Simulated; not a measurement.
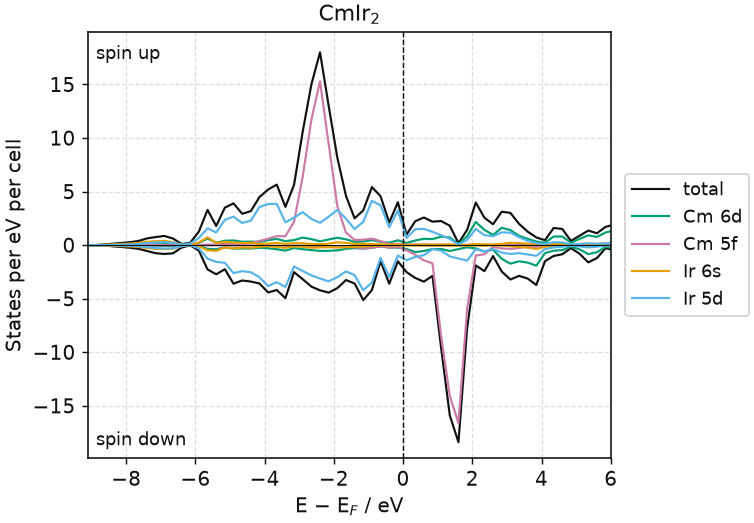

Density of states. Energies are counted from the Fermi level. The partial curves are projected on Löwdin-orthogonalised atomic shells. Spin-down states are drawn negative.

System: CmIr₂, space group P1 (No. 1), 6 atoms in the cell.

DFT with PBE, PAW plane waves, spin-polarised, 4×4×4 k mesh, 420 eV cutoff.

> Metal or insulator, and how many states lie at the Fermi level?

It is a metal. The density of states at the Fermi level is about 4.5 per eV and cell (mean within 0.25 eV), or 0.75 per atom.

> Is the cell magnetic? Give the net moment.

The two spin channels differ: the cell has a net moment of 13.8 μB, with spin up in the majority.

The run may have settled in a state above the lowest, so this need not be the ground state. The atoms aren't at rest in this cell (largest force 1.5 eV/Å), so the relaxed material can differ. Spin-orbit coupling is left out, which matters for Cm and Ir.

The run behind this (6 atoms in its input) took 2.1 min of wall time on one thread (processor not recorded). The program was a development build.
